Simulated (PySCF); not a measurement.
# C₃H₁₀OSi: core binding energies at several levels of theory, part 2 of 4

PySCF 2.14.0. Atoms count from 0. The steps go on from the part before.

## Step 5: X-ray photoelectron lines: PBE0, X2C

The job: settings as JSON, then the geometry in Å.

```
{"job": {"kind": "xps", "xc": "PBE0"}, "charge": 0, "multiplicity": 1}
C      2.442557    -0.219447    -0.335931
Si     0.750384     0.601167    -0.417803
C     -0.606738    -0.668112    -0.043150
C     -2.000655    -0.181407    -0.420690
O     -2.251910     1.134339     0.004782
H      2.620962    -0.652197     0.661200
H      2.526869    -1.029382    -1.077318
H      3.244230     0.508087    -0.535552
H      0.709356     1.718925     0.576603
H      0.527391     1.172362    -1.783444
H     -0.377187    -1.609133    -0.572923
H     -0.559452    -0.913347     1.034463
H     -2.773150    -0.882037    -0.044010
H     -2.100272    -0.164631    -1.517772
H     -2.162253     1.161763     0.963541
```

Level: delta-SCF UKS PBE0, pcX-2 on the ionised atom, pcseg-1 elsewhere, spin-free X2C.

The program printed:

```text
ground state, core basis on atom 0 (C), 155 functions
  cycle   1  E = -485.23165439  |g| = 6.24e-01
  cycle   2  E = -485.17723756  |g| = 8.26e-01
  cycle   3  E = -485.31246298  |g| = 7.52e-02
  cycle   4  E = -485.31339266  |g| = 3.22e-02
  cycle   5  E = -485.31363714  |g| = 4.24e-03
  cycle   6  E = -485.31364362  |g| = 7.55e-04
  cycle   7  E = -485.31364288  |g| = 2.55e-04
  E(ground) = -485.31330014 Eh
hole in C 1s of atom 0
  cycle   1  E = -474.10965934  |g| = 1.51e+00
  cycle   2  E = -473.81891420  |g| = 1.54e+00
  cycle   3  E = -474.64654966  |g| = 2.31e-01
  cycle   4  E = -474.66750417  |g| = 5.13e-02
  cycle   5  E = -474.66868881  |g| = 1.86e-02
  cycle   6  E = -474.66887231  |g| = 3.12e-03
  cycle   7  E = -474.66887919  |g| = 2.19e-03
  cycle   8  E = -474.66888204  |g| = 9.00e-04
  cycle   9  E = -474.66888282  |g| = 2.64e-04
  E(ion) = -474.66851438 Eh   <S^2> = 0.7627   hole on atom = 1.000   binding energy = 289.659 eV
ground state, core basis on atom 1 (Si), 166 functions
  cycle   1  E = -485.38130110  |g| = 2.08e-01
  cycle   2  E = -485.38136721  |g| = 2.61e-02
  cycle   3  E = -485.38138339  |g| = 1.81e-02
  cycle   4  E = -485.38143912  |g| = 3.38e-03
  cycle   5  E = -485.38144252  |g| = 3.71e-04
  E(ground) = -485.38107249 Eh
hole in Si 1s of atom 1
  cycle   1  E = -416.54217602  |g| = 4.39e+00
  cycle   2  E = -417.00077845  |g| = 1.87e+00
  cycle   3  E = -417.49567618  |g| = 4.91e-01
  cycle   4  E = -417.60800883  |g| = 1.54e-01
  cycle   5  E = -417.62124582  |g| = 2.79e-02
  cycle   6  E = -417.62162439  |g| = 7.39e-03
  cycle   7  E = -417.62165254  |g| = 1.09e-03
  cycle   8  E = -417.62165287  |g| = 5.06e-04
  cycle   9  E = -417.62165419  |g| = 1.86e-04
  E(ion) = -417.62129462 Eh   <S^2> = 0.7519   hole on atom = 1.000   binding energy = 1843.837 eV
hole in Si 2p of atom 1
  cycle   1  E = -481.15301759  |g| = 1.23e+00
  cycle   2  E = -481.20721857  |g| = 9.14e-01
  cycle   3  E = -481.47122397  |g| = 1.36e-01
  cycle   4  E = -481.48140636  |g| = 4.44e-02
  cycle   5  E = -481.48232458  |g| = 1.57e-02
  cycle   6  E = -481.48245111  |g| = 1.72e-03
  cycle   7  E = -481.48245101  |g| = 1.18e-03
  cycle   8  E = -481.48245290  |g| = 3.24e-04
  E(ion) = -481.48211768 Eh   <S^2> = 0.7528   hole on atom = 1.002   binding energy = 106.096 eV
  2p3/2 = 105.897 eV   2p1/2 = 106.513 eV
ground state, core basis on atom 2 (C), 155 functions
  cycle   1  E = -485.31463782  |g| = 5.88e-02
  cycle   2  E = -485.31464054  |g| = 1.65e-02
  cycle   3  E = -485.31464501  |g| = 1.64e-02
  cycle   4  E = -485.31471231  |g| = 1.90e-03
  cycle   5  E = -485.31471246  |g| = 3.20e-04
  E(ground) = -485.31452130 Eh
hole in C 1s of atom 2
  cycle   1  E = -474.10128201  |g| = 1.52e+00
  cycle   2  E = -473.63274420  |g| = 1.69e+00
  cycle   3  E = -474.63331384  |g| = 2.91e-01
  cycle   4  E = -474.65957565  |g| = 1.51e-01
  cycle   5  E = -474.66778716  |g| = 2.80e-02
  cycle   6  E = -474.66809702  |g| = 5.39e-03
  cycle   7  E = -474.66811320  |g| = 2.33e-03
  cycle   8  E = -474.66811828  |g| = 8.33e-04
  cycle   9  E = -474.66811918  |g| = 2.94e-04
  E(ion) = -474.66798105 Eh   <S^2> = 0.7634   hole on atom = 1.000   binding energy = 289.707 eV
ground state, core basis on atom 3 (C), 155 functions
  cycle   1  E = -485.31648135  |g| = 6.02e-02
  cycle   2  E = -485.31646988  |g| = 2.15e-02
  cycle   3  E = -485.31650696  |g| = 1.70e-02
  cycle   4  E = -485.31657175  |g| = 9.35e-04
  cycle   5  E = -485.31657194  |g| = 3.08e-04
  E(ground) = -485.31651858 Eh
hole in C 1s of atom 3
  cycle   1  E = -474.04861566  |g| = 1.51e+00
  cycle   2  E = -473.54051362  |g| = 1.74e+00
  cycle   3  E = -474.55848490  |g| = 3.19e-01
  cycle   4  E = -474.58831965  |g| = 1.59e-01
  cycle   5  E = -474.59739563  |g| = 2.80e-02
  cycle   6  E = -474.59772172  |g| = 6.37e-03
  cycle   7  E = -474.59774550  |g| = 2.65e-03
  cycle   8  E = -474.59775219  |g| = 1.02e-03
  cycle   9  E = -474.59775353  |g| = 2.78e-04
  E(ion) = -474.59770883 Eh   <S^2> = 0.7648   hole on atom = 1.000   binding energy = 291.674 eV
ground state, core basis on atom 4 (O), 155 functions
  cycle   1  E = -485.34291233  |g| = 9.05e-02
  cycle   2  E = -485.34282403  |g| = 3.32e-02
  cycle   3  E = -485.34279027  |g| = 3.66e-02
  cycle   4  E = -485.34301823  |g| = 1.72e-03
  cycle   5  E = -485.34301799  |g| = 3.06e-04
  E(ground) = -485.34289400 Eh
hole in O 1s of atom 4
  cycle   1  E = -464.77015549  |g| = 2.22e+00
  cycle   2  E = -464.56779843  |g| = 2.02e+00
  cycle   3  E = -465.54601422  |g| = 2.97e-01
  cycle   4  E = -465.56862831  |g| = 8.23e-02
  cycle   5  E = -465.57173973  |g| = 2.40e-02
  cycle   6  E = -465.57201892  |g| = 2.78e-03
  cycle   7  E = -465.57202220  |g| = 1.01e-03
  cycle   8  E = -465.57202271  |g| = 6.43e-04
  cycle   9  E = -465.57202414  |g| = 1.61e-04
  E(ion) = -465.57188749 Eh   <S^2> = 0.7583   hole on atom = 1.000   binding energy = 537.996 eV
```

Run time: 36 s. Hardware: 1 thread of AMD EPYC 7R43, shared host; peak memory 0.64 GiB.

The holes in one table. −ε is the ground-state orbital energy:

| hole | stands for | environment | ΔSCF (eV; 2p as the shell's mean) | −ε (eV) | ⟨S²⟩ |
| --- | --- | --- | --- | --- | --- |
| C1s on C0 | C0 | methyl carbon bonded to Si | 289.66 | 277.9 | 0.763 |
| Si1s on Si1 | Si1 | silicon bonded to 2 C, 2 H | 1843.84 | 1806.2 | 0.752 |
| Si2p on Si1 | Si1 | silicon bonded to 2 C, 2 H | 106.10 | 99.1 | 0.753 |
| C1s on C2 | C2 | sp3 CH2 bonded to Si | 289.71 | 278.1 | 0.763 |
| C1s on C3 | C3 | sp3 CH2 bonded to O | 291.67 | 279.6 | 0.765 |
| O1s on O4 | O4 | alcohol oxygen | 538.00 | 523.0 | 0.758 |

With the spin-orbit splitting: Si1 2p3/2 105.90, 2p1/2 106.51 eV. The table gives each 2p level as the mean over the whole 2p shell (two parts 2p3/2, one part 2p1/2), which differs a little from the single hole in the log.

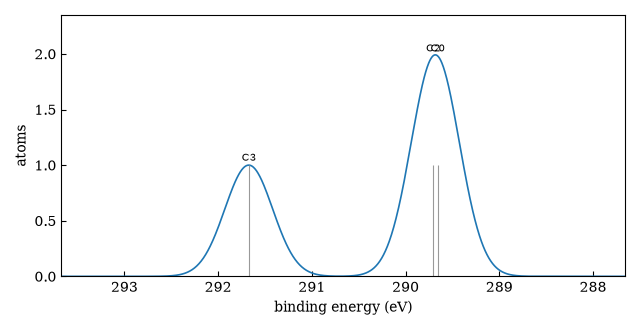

The C1s photoelectron lines, weighted by the number of atoms. Lines are broadened to a width of 0.60 eV (Gaussian).

## Step 6: Core-electron binding energies: PBE, X2C

Settings changed since step 5:

```diff
@@ -1,2 +1,2 @@
-{"job": {"kind": "xps", "xc": "PBE0"}, "charge": 0, "multiplicity": 1}
+{"job": {"kind": "xps", "xc": "PBE"}, "charge": 0, "multiplicity": 1}
 C      2.442557    -0.219447    -0.335931
```

Level: delta-SCF UKS PBE, pcX-2 on the ionised atom, pcseg-1 elsewhere, spin-free X2C.

The program printed:

```text
ground state, core basis on atom 0 (C), 155 functions
  cycle   1  E = -485.12138835  |g| = 7.92e-01
  cycle   2  E = -484.82554832  |g| = 1.41e+00
  cycle   3  E = -485.25748741  |g| = 1.60e-01
  cycle   4  E = -485.26188701  |g| = 6.84e-02
  cycle   5  E = -485.26295963  |g| = 1.03e-02
  cycle   6  E = -485.26299222  |g| = 2.61e-03
  cycle   7  E = -485.26299248  |g| = 9.95e-04
  cycle   8  E = -485.26299179  |g| = 2.80e-04
  E(ground) = -485.26252552 Eh
hole in C 1s of atom 0
  cycle   1  E = -474.07021460  |g| = 1.52e+00
  cycle   2  E = -470.71274795  |g| = 2.54e+00
  cycle   3  E = -474.22872455  |g| = 9.42e-01
  cycle   4  E = -474.58329301  |g| = 3.36e-01
  cycle   5  E = -474.62178872  |g| = 1.50e-01
  cycle   6  E = -474.62942082  |g| = 6.40e-02
  cycle   7  E = -474.63134655  |g| = 1.00e-02
  cycle   8  E = -474.63140301  |g| = 2.62e-03
  cycle   9  E = -474.63140609  |g| = 1.15e-03
  cycle  10  E = -474.63140723  |g| = 3.35e-04
  E(ion) = -474.63091131 Eh   <S^2> = 0.7604   hole on atom = 1.000   binding energy = 289.301 eV
ground state, core basis on atom 1 (Si), 166 functions
  cycle   1  E = -485.33133550  |g| = 2.67e-01
  cycle   2  E = -485.33138289  |g| = 4.14e-02
  cycle   3  E = -485.33137753  |g| = 3.19e-02
  cycle   4  E = -485.33153409  |g| = 6.49e-03
  cycle   5  E = -485.33154605  |g| = 1.30e-03
  cycle   6  E = -485.33154350  |g| = 1.65e-04
  E(ground) = -485.33104216 Eh
hole in Si 1s of atom 1
  cycle   1  E = -416.52532252  |g| = 4.42e+00
  cycle   2  E = -416.31528230  |g| = 2.40e+00
  cycle   3  E = -417.09408645  |g| = 9.36e-01
  cycle   4  E = -417.54749380  |g| = 3.72e-01
  cycle   5  E = -417.59839271  |g| = 1.94e-01
  cycle   6  E = -417.61322014  |g| = 3.22e-02
  cycle   7  E = -417.61351886  |g| = 1.69e-02
  cycle   8  E = -417.61366432  |g| = 2.10e-03
  cycle   9  E = -417.61366546  |g| = 7.89e-04
  cycle  10  E = -417.61366660  |g| = 3.30e-04
  E(ion) = -417.61317237 Eh   <S^2> = 0.7514   hole on atom = 1.000   binding energy = 1842.697 eV
hole in Si 2p of atom 1
  cycle   1  E = -481.11218266  |g| = 1.24e+00
  cycle   2  E = -480.81616261  |g| = 1.28e+00
  cycle   3  E = -481.39108780  |g| = 3.04e-01
  cycle   4  E = -481.43698416  |g| = 1.39e-01
  cycle   5  E = -481.44227912  |g| = 7.01e-02
  cycle   6  E = -481.44438636  |g| = 1.43e-02
  cycle   7  E = -481.44448439  |g| = 2.41e-03
  cycle   8  E = -481.44448758  |g| = 6.93e-04
  cycle   9  E = -481.44448667  |g| = 3.48e-04
  E(ion) = -481.44402429 Eh   <S^2> = 0.7517   hole on atom = 1.002   binding energy = 105.771 eV
  2p3/2 = 105.570 eV   2p1/2 = 106.193 eV
ground state, core basis on atom 2 (C), 155 functions
  cycle   1  E = -485.26347182  |g| = 7.42e-02
  cycle   2  E = -485.26334553  |g| = 3.13e-02
  cycle   3  E = -485.26330432  |g| = 3.52e-02
  cycle   4  E = -485.26361125  |g| = 6.26e-03
  cycle   5  E = -485.26362050  |g| = 9.69e-04
  cycle   6  E = -485.26362257  |g| = 2.29e-04
  E(ground) = -485.26334399 Eh
hole in C 1s of atom 2
  cycle   1  E = -474.06245997  |g| = 1.53e+00
  cycle   2  E = -472.85590984  |g| = 2.18e+00
  cycle   3  E = -474.54960698  |g| = 4.42e-01
  cycle   4  E = -474.58024116  |g| = 3.67e-01
  cycle   5  E = -474.62917039  |g| = 6.38e-02
  cycle   6  E = -474.63078898  |g| = 1.61e-02
  cycle   7  E = -474.63091660  |g| = 4.74e-03
  cycle   8  E = -474.63092917  |g| = 1.02e-03
  cycle   9  E = -474.63092871  |g| = 2.58e-04
  E(ion) = -474.63072522 Eh   <S^2> = 0.7609   hole on atom = 1.000   binding energy = 289.328 eV
ground state, core basis on atom 3 (C), 155 functions
  cycle   1  E = -485.26524218  |g| = 7.45e-02
  cycle   2  E = -485.26509826  |g| = 3.42e-02
  cycle   3  E = -485.26508737  |g| = 3.51e-02
  cycle   4  E = -485.26535149  |g| = 3.96e-03
  cycle   5  E = -485.26535390  |g| = 8.46e-04
  cycle   6  E = -485.26535284  |g| = 1.03e-04
  E(ground) = -485.26525959 Eh
hole in C 1s of atom 3
  cycle   1  E = -474.01165951  |g| = 1.52e+00
  cycle   2  E = -470.49977184  |g| = 2.76e+00
  cycle   3  E = -474.13485391  |g| = 9.33e-01
  cycle   4  E = -474.46894864  |g| = 4.98e-01
  cycle   5  E = -474.55263084  |g| = 1.56e-01
  cycle   6  E = -474.55988038  |g| = 6.99e-02
  cycle   7  E = -474.56226703  |g| = 1.12e-02
  cycle   8  E = -474.56233812  |g| = 3.11e-03
  cycle   9  E = -474.56234301  |g| = 9.08e-04
  cycle  10  E = -474.56234319  |g| = 4.08e-04
  E(ion) = -474.56225578 Eh   <S^2> = 0.7618   hole on atom = 1.000   binding energy = 291.244 eV
ground state, core basis on atom 4 (O), 155 functions
  cycle   1  E = -485.29188559  |g| = 1.13e-01
  cycle   2  E = -485.29157641  |g| = 4.92e-02
  cycle   3  E = -485.29112621  |g| = 7.11e-02
  cycle   4  E = -485.29199807  |g| = 3.10e-03
  cycle   5  E = -485.29200110  |g| = 8.15e-04
  cycle   6  E = -485.29199968  |g| = 1.11e-04
  E(ground) = -485.29180365 Eh
hole in O 1s of atom 4
  cycle   1  E = -464.72768757  |g| = 2.24e+00
  cycle   2  E = -461.83811341  |g| = 2.91e+00
  cycle   3  E = -465.11943035  |g| = 8.53e-01
  cycle   4  E = -465.43217902  |g| = 4.32e-01
  cycle   5  E = -465.52069917  |g| = 1.48e-01
  cycle   6  E = -465.53062921  |g| = 3.42e-02
  cycle   7  E = -465.53130540  |g| = 1.15e-02
  cycle   8  E = -465.53136536  |g| = 3.44e-03
  cycle   9  E = -465.53137184  |g| = 7.45e-04
  cycle  10  E = -465.53137127  |g| = 1.72e-04
  E(ion) = -465.53116256 Eh   <S^2> = 0.7567   hole on atom = 1.000   binding energy = 537.714 eV
```

Wall time 22 s (1 thread of AMD EPYC 7R43, shared host); peak memory 0.58 GiB.

Binding energies by hole, beside the orbital energy of the ground state; the difference holds orbital relaxation and, for a density functional, its self-interaction error:

| hole | stands for | environment | ΔSCF (eV; 2p as the shell's mean) | −ε (eV) | ⟨S²⟩ |
| --- | --- | --- | --- | --- | --- |
| C1s on C0 | C0 | methyl carbon bonded to Si | 289.30 | 268.7 | 0.760 |
| Si1s on Si1 | Si1 | silicon bonded to 2 C, 2 H | 1842.70 | 1783.0 | 0.751 |
| Si2p on Si1 | Si1 | silicon bonded to 2 C, 2 H | 105.78 | 93.6 | 0.752 |
| C1s on C2 | C2 | sp3 CH2 bonded to Si | 289.33 | 268.9 | 0.761 |
| C1s on C3 | C3 | sp3 CH2 bonded to O | 291.24 | 270.4 | 0.762 |
| O1s on O4 | O4 | alcohol oxygen | 537.71 | 510.6 | 0.757 |

With the spin-orbit splitting: Si1 2p3/2 105.57, 2p1/2 106.19 eV. The table gives each 2p level as the mean over the whole 2p shell (two parts 2p3/2, one part 2p1/2), which differs a little from the single hole in the log.

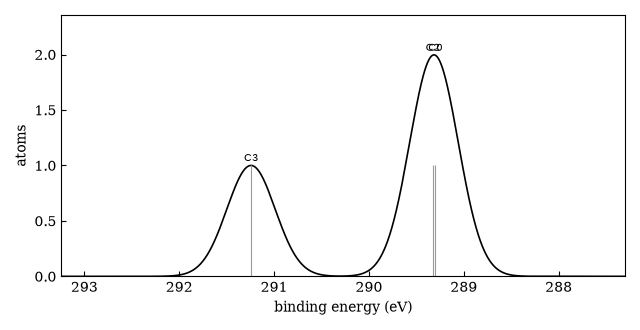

The C1s photoelectron lines, weighted by the number of atoms. Lines are broadened to a width of 0.60 eV (Gaussian).

## Step 7: Core-electron binding energies: HF, X2C

Settings changed since step 6:

```diff
@@ -1,2 +1,2 @@
-{"job": {"kind": "xps", "xc": "PBE"}, "charge": 0, "multiplicity": 1}
+{"job": {"kind": "xps", "xc": "HF"}, "charge": 0, "multiplicity": 1}
 C      2.442557    -0.219447    -0.335931
```

Method: delta-SCF UKS HF, pcX-2 on the ionised atom, pcseg-1 elsewhere, spin-free X2C.

The program printed:

```text
ground state, core basis on atom 0 (C), 155 functions
  cycle   1  E = -483.73021218  |g| = 5.32e-01
  cycle   2  E = -483.79696001  |g| = 2.62e-01
  cycle   3  E = -483.81050442  |g| = 6.57e-02
  cycle   4  E = -483.81183005  |g| = 1.08e-02
  cycle   5  E = -483.81187252  |g| = 2.94e-03
  cycle   6  E = -483.81187611  |g| = 7.92e-04
  cycle   7  E = -483.81187646  |g| = 1.67e-04
  E(ground) = -483.81187646 Eh
hole in C 1s of atom 0
  cycle   1  E = -472.59983482  |g| = 1.49e+00
  cycle   2  E = -472.96602150  |g| = 7.52e-01
  cycle   3  E = -473.15191235  |g| = 9.65e-02
  cycle   4  E = -473.15586084  |g| = 2.01e-02
  cycle   5  E = -473.15640976  |g| = 1.27e-02
  cycle   6  E = -473.15672371  |g| = 6.26e-03
  cycle   7  E = -473.15681503  |g| = 1.83e-03
  cycle   8  E = -473.15682178  |g| = 6.29e-04
  cycle   9  E = -473.15682215  |g| = 2.42e-04
  E(ion) = -473.15682215 Eh   <S^2> = 0.7839   hole on atom = 1.000   binding energy = 289.939 eV
ground state, core basis on atom 1 (Si), 166 functions
  cycle   1  E = -483.88111169  |g| = 7.25e-02
  cycle   2  E = -483.88130353  |g| = 7.10e-03
  cycle   3  E = -483.88131376  |g| = 2.04e-03
  cycle   4  E = -483.88131510  |g| = 6.29e-04
  cycle   5  E = -483.88131529  |g| = 1.43e-04
  E(ground) = -483.88131529 Eh
hole in Si 1s of atom 1
  cycle   1  E = -414.95675930  |g| = 4.32e+00
  cycle   2  E = -415.90279148  |g| = 1.01e+00
  cycle   3  E = -416.00700169  |g| = 8.81e-02
  cycle   4  E = -416.00953828  |g| = 1.89e-02
  cycle   5  E = -416.00974386  |g| = 5.43e-03
  cycle   6  E = -416.00978412  |g| = 2.75e-03
  cycle   7  E = -416.00979631  |g| = 1.60e-03
  cycle   8  E = -416.00980297  |g| = 7.88e-04
  cycle   9  E = -416.00980463  |g| = 3.39e-04
  E(ion) = -416.00980463 Eh   <S^2> = 0.7548   hole on atom = 1.000   binding energy = 1846.878 eV
hole in Si 2p of atom 1
  cycle   1  E = -479.66805155  |g| = 1.21e+00
  cycle   2  E = -479.95565803  |g| = 4.05e-01
  cycle   3  E = -479.98887764  |g| = 3.13e-02
  cycle   4  E = -479.98955292  |g| = 1.20e-02
  cycle   5  E = -479.98971186  |g| = 5.85e-03
  cycle   6  E = -479.98978043  |g| = 3.10e-03
  cycle   7  E = -479.98980225  |g| = 1.55e-03
  cycle   8  E = -479.98980855  |g| = 5.91e-04
  cycle   9  E = -479.98980920  |g| = 2.23e-04
  E(ion) = -479.98980920 Eh   <S^2> = 0.7609   hole on atom = 1.002   binding energy = 105.893 eV
  2p3/2 = 105.691 eV   2p1/2 = 106.285 eV
ground state, core basis on atom 2 (C), 155 functions
  cycle   1  E = -483.81432611  |g| = 2.88e-02
  cycle   2  E = -483.81444902  |g| = 4.71e-03
  cycle   3  E = -483.81445652  |g| = 1.89e-03
  cycle   4  E = -483.81445764  |g| = 4.58e-04
  E(ground) = -483.81445764 Eh
hole in C 1s of atom 2
  cycle   1  E = -472.59378186  |g| = 1.50e+00
  cycle   2  E = -472.94001488  |g| = 8.00e-01
  cycle   3  E = -473.15278940  |g| = 1.10e-01
  cycle   4  E = -473.15784343  |g| = 2.62e-02
  cycle   5  E = -473.15836678  |g| = 1.58e-02
  cycle   6  E = -473.15876482  |g| = 8.40e-03
  cycle   7  E = -473.15894291  |g| = 2.65e-03
  cycle   8  E = -473.15895801  |g| = 8.86e-04
  cycle   9  E = -473.15895923  |g| = 3.05e-04
  E(ion) = -473.15895923 Eh   <S^2> = 0.7855   hole on atom = 1.000   binding energy = 289.951 eV
ground state, core basis on atom 3 (C), 155 functions
  cycle   1  E = -483.81613692  |g| = 2.99e-02
  cycle   2  E = -483.81624400  |g| = 5.94e-03
  cycle   3  E = -483.81625188  |g| = 2.26e-03
  cycle   4  E = -483.81625324  |g| = 3.60e-04
  E(ground) = -483.81625324 Eh
hole in C 1s of atom 3
  cycle   1  E = -472.53087210  |g| = 1.49e+00
  cycle   2  E = -472.86669189  |g| = 8.05e-01
  cycle   3  E = -473.07282595  |g| = 1.29e-01
  cycle   4  E = -473.07949702  |g| = 3.70e-02
  cycle   5  E = -473.08032579  |g| = 1.86e-02
  cycle   6  E = -473.08090759  |g| = 1.14e-02
  cycle   7  E = -473.08128536  |g| = 4.35e-03
  cycle   8  E = -473.08133654  |g| = 1.63e-03
  cycle   9  E = -473.08134157  |g| = 7.88e-04
  cycle  10  E = -473.08134284  |g| = 3.77e-04
  E(ion) = -473.08134284 Eh   <S^2> = 0.7967   hole on atom = 1.000   binding energy = 292.112 eV
ground state, core basis on atom 4 (O), 155 functions
  cycle   1  E = -483.84290679  |g| = 3.47e-02
  cycle   2  E = -483.84300029  |g| = 7.31e-03
  cycle   3  E = -483.84300860  |g| = 3.98e-03
  cycle   4  E = -483.84301137  |g| = 4.39e-04
  E(ground) = -483.84301137 Eh
hole in O 1s of atom 4
  cycle   1  E = -463.27014165  |g| = 2.19e+00
  cycle   2  E = -463.79425387  |g| = 1.14e+00
  cycle   3  E = -464.06590466  |g| = 1.05e-01
  cycle   4  E = -464.06914213  |g| = 2.19e-02
  cycle   5  E = -464.06952930  |g| = 1.22e-02
  cycle   6  E = -464.06969236  |g| = 4.71e-03
  cycle   7  E = -464.06972335  |g| = 1.44e-03
  cycle   8  E = -464.06972619  |g| = 4.60e-04
  E(ion) = -464.06972619 Eh   <S^2> = 0.7693   hole on atom = 1.000   binding energy = 538.058 eV
```

It took 20 s on 1 thread of AMD EPYC 7R43, shared host; peak memory 0.56 GiB.

The holes in one table. −ε is the ground-state orbital energy:

| hole | stands for | environment | ΔSCF (eV; 2p as the shell's mean) | −ε (eV) | ⟨S²⟩ |
| --- | --- | --- | --- | --- | --- |
| C1s on C0 | C0 | methyl carbon bonded to Si | 289.94 | 305.1 | 0.784 |
| Si1s on Si1 | Si1 | silicon bonded to 2 C, 2 H | 1846.88 | 1875.5 | 0.755 |
| Si2p on Si1 | Si1 | silicon bonded to 2 C, 2 H | 105.89 | 114.6 | 0.761 |
| C1s on C2 | C2 | sp3 CH2 bonded to Si | 289.95 | 305.3 | 0.786 |
| C1s on C3 | C3 | sp3 CH2 bonded to O | 292.11 | 307.1 | 0.797 |
| O1s on O4 | O4 | alcohol oxygen | 538.06 | 559.8 | 0.769 |

With the spin-orbit splitting: Si1 2p3/2 105.69, 2p1/2 106.28 eV. The table gives each 2p level as the mean over the whole 2p shell (two parts 2p3/2, one part 2p1/2), which differs a little from the single hole in the log.

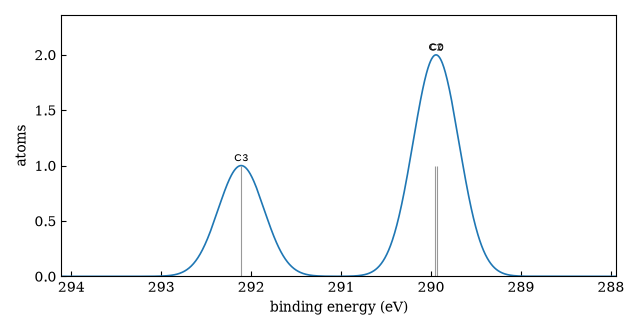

The C1s photoelectron lines, weighted by the number of atoms. Lines are broadened to a width of 0.60 eV (Gaussian).

(Part 2 of 4 ends here.)
